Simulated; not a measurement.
# (CaO)2(CdO)1 [001] superlattice, started as rocksalt type: phonon inputs changed, part 2 of 2

Aim: a phonon run on (CaO)2(CdO)1 [001] superlattice, started as rocksalt type at the usual settings, then tests of other inputs against it.

DFT PBEsol, scalar-relativistic, plane waves, PAW.

So far: Set-up; Linear response at the zone centre.

The structure was built from a prototype and need not be the compound's stable phase.

### Step 2. Linear response at the zone centre (continued)

Without the LO-TO term. Patterns of degenerate modes are one choice out of their space. The modes at Γ (shares of kinetic energy by element, %):

```csv
mode,frequency (cm⁻¹),symmetry,Ca %,Cd %,O %
1,0.0,acoustic,33,47,20
2,0.0,acoustic,33,47,20
3,0.0,acoustic,33,47,20
4,113.3,Eu,39,49,12
5,113.3,Eu,39,49,12
6,163.0,Eg,82,0,18
7,163.0,Eg,82,0,18
8,183.4,A2u,25,53,22
9,251.5,Eu,11,4,84
10,251.5,Eu,11,4,84
11,267.6,A1g,83,0,17
12,300.2,A2u,41,0,59
13,309.9,Eg,18,0,82
14,309.9,Eg,18,0,82
15,310.0,Eu,16,0,83
16,310.0,Eu,16,0,83
17,434.4,A1g,17,0,83
18,439.5,A2u,0,0,99
```

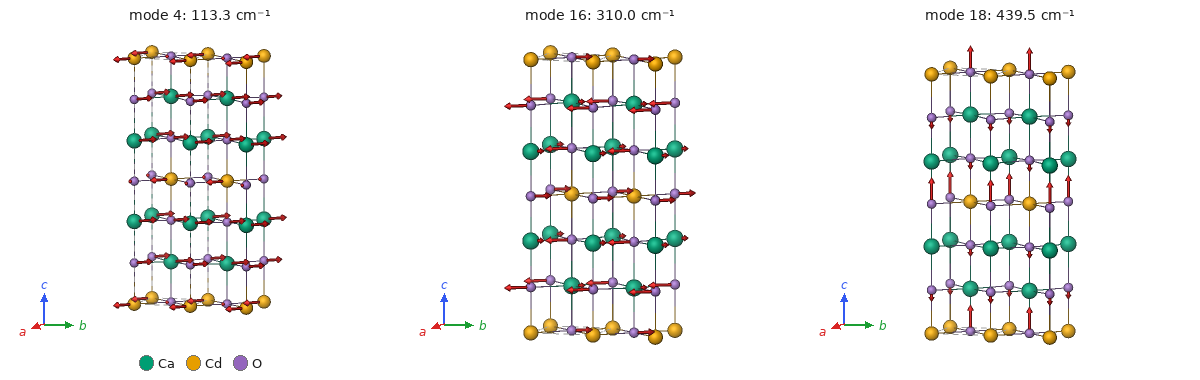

Displacement patterns of modes 4, 16 and 18 at Γ; arrows are exaggerated. 1×2×1 conventional cells are drawn. Some periodic images of atoms are drawn too.

Before it was imposed, the acoustic sum rule was missed by 8.0e-5 eV/Å² and the charge sum rule by 0.0071 e. Small misses are needed for a sound result but don't prove that mesh and cutoff are converged. The lowest optical mode is real, 113 cm⁻¹.

### Step 3. Test: Raman on, field off

The change under test: Raman on, field off. Against the base run the input also has a cap on SCF iterations.

The input, input.yaml:

```yaml
crystal:
  lattice:
    - [2.3744069779, 2.3744069779, 0.0]
    - [-2.3744069779, 2.3744069779, 0.0]
    - [2.3744069779, 0.0, 7.0701287056]
  atoms:
    - { symbol: Ca, position: [0.0028221207, -0.0028221207, -0.0056442414] }
    - { symbol: Ca, position: [0.3305112126, 0.6694887874, 0.3389775747] }
    - { symbol: Cd, position: [0.6666666667, 0.3333333333, 0.6666666667] }
    - { symbol: O, position: [0.4992665237, 0.5007334763, 0.0014669527] }
    - { symbol: O, position: [0.8340668097, 0.1659331903, 0.3318663807] }
    - { symbol: O, position: [0.1666666667, 0.8333333333, 0.6666666667] }
kpoints:
  mp_grid: { grid: [8, 8, 8] }
hamiltonian:
  xc: pbesol
scf:
  occupations: { method: fixed }
  max_iter: 100
output:
  eigenvalues: true
phonons:
  method: dfpt
  dielectric: false
  raman: true
```

Command:

```
$ dft run input.yaml --threads 8 --pin off --max-ram 14336MiB --backend cpu --events-out ev --progress --plain --runs-dir out
```

Numbers of over 12 decimals in the logs are rounded to 6 here.

The program printed:

```text
Error: invalid value for `phonons.raman`: set without dielectric: true under method: dfpt — Raman tensors are formed of the response to a field; remove raman, or set dielectric: true
```

The job ended after 0.04 s (8 threads of Intel Xeon 6975P-C (Granite Rapids), shared host; peak memory 0.037 GiB).

The program refused the input before any cycle.

The program's message: “Error: invalid value for `phonons.raman`: set without dielectric: true under method: dfpt — Raman tensors are formed of the response to a field; remove raman, or set dielectric: true”

The fault put into the input: Raman tensors without the field response.

### Step 4. Test: symmetry off

The change under test: symmetry off. The result should not change, only the cost. Against the base run the input also has no field response and no Raman tensors.

Edit input.yaml of step 3 so:

```diff
@@ -12,2 +12,3 @@
     - { symbol: O, position: [0.1666666667, 0.8333333333, 0.6666666667] }
+  symmetry: { detect: false }
 kpoints:
@@ -18,3 +19,2 @@
   occupations: { method: fixed }
-  max_iter: 100
 output:
@@ -23,3 +23 @@
   method: dfpt
-  dielectric: false
-  raman: true
```

The program printed:

```text
[...]
Crystal: 6 atoms, lattice volume = 79.720 Å³
Basis set: ecut = 420 eV, 1555 PW (Γ), exchange–correlation on 48×48×100 points (8 copies of the dense FFT grid, shifted against one another)
Bands: 35, of which v1, the nominal top of the filled ones, is band 29 counted from 1 (28 counted from 0)
Symmetry: 1 space group operations
k-points: 260 of 512 (time reversal used)
[...]
SCF iter   1: F=—  HF=-13460.836949 eV  |F-HF|=—  |Δ(HF+E_count)|=         —  Δρ=1.50e-2  dr2=1.60e-1  ethr=1.77e-3  ⟨swp⟩=4.6  Hψ=31639  notcnv=0  defer=881
[...]
SCF iter  11: F=-13460.795474 eV  HF=-13460.795474 eV  |F-HF|=1.46e-11  |Δ(HF+E_count)|=  8.00e-11  Δρ=1.98e-7  dr2=2.63e-11  ethr=1.00e-12  ⟨swp⟩=4.0  Hψ=40237  notcnv=0
SCF 1 converged in 11 iterations: F = -13460.795474 eV  dr2 = 2.63e-11
[...]
SCF converged after 11 iterations
Free energy (F): -13460.795474 eV
[...]
Internal energy: -13460.795474 eV  (E = F + TS)
E sigma→0 (E₀):  -13460.795474 eV
Fermi energy:    9.584335 eV
[...]
--- Band table (eV; the first three rows and the last of 260) ---
  k-point 0: bands = [... 25 lower, 8.9169, 8.9442, 9.1339, 9.1339, 11.2159, 13.4002, 14.6188, 16.2258, ... 2 higher]
  k-point 1: bands = [... 25 lower, 8.9100, 8.9100, 9.1382, 9.1382, 11.3821, 13.4020, 14.6184, 15.7741, ... 2 higher]
  k-point 2: bands = [... 25 lower, 8.8946, 8.8946, 9.1472, 9.1472, 11.7286, 13.4062, 14.6175, 15.3472, ... 2 higher]
  k-point 259: bands = [... 25 lower, 8.0980, 8.3945, 8.6783, 8.7094, 14.1002, 14.1361, 14.3416, 16.4768, ... 2 higher]
[...]
k mesh reduced under 1 symmetry operation, with k and −k counted as one. Each operation leaves every solved perturbation unchanged. A smaller set is not used because the run's symmetry group and k mesh have no further operation
  ASR residual: 2.208e-4 → 0.000e0 eV/Å²; symmetrization residual: 7.047e-6 eV/Å²
  ASR residual per site (eV/Å²): 8.26e-5 8.70e-5 3.91e-5 1.01e-4 2.21e-4 2.14e-4
[...]
non-analytic LO–TO correction: not included (Born effective charges unavailable; polar crystals: no LO–TO splitting at Γ)
```

Wall time 3.2 min (8 threads); peak memory 2.4 GiB; 12 min of CPU time.

This step gave:

| Item | Value |
| --- | --- |
| sum-rule residual before enforcement | 2.21e-4 eV/Å² |

Without the LO-TO term. Patterns of degenerate modes are one choice out of their space. The modes at Γ (shares of kinetic energy by element, %):

(Unchanged from step 2.)

With symmetry off the modes at Γ move by less than 0.1 cm⁻¹.

### Step 5. What came out

| Item | Value |
| --- | --- |
| highest optical mode at the zone centre (no LO-TO term), base | 440 cm⁻¹ |
| lowest optical zone-centre mode, base | 113 cm⁻¹ |
| highest optical mode at the zone centre (no LO-TO term), symmetry off | 440 cm⁻¹ |
| lowest optical zone-centre mode, symmetry off | 113 cm⁻¹ |

What this shows: With Raman on, field off the run was refused at the start: Raman tensors without the field response. With symmetry off the modes at Γ move by less than 0.1 cm⁻¹. The starting cell was built on a prototype and not taken from a measurement, so the phase need not exist. These are harmonic frequencies at zero temperature: anharmonic shifts, linewidths and thermal expansion are left out.

[Logs are printed without paths, hosts, clocks, repeated set-up lines and the standing remarks that a program may print on its own settings, such as how far it seeks lower states.]

[Hosts, paths, dates, database ids (printed as entryN), source tags and the programs' standing remarks are cut or masked in the printed files.]
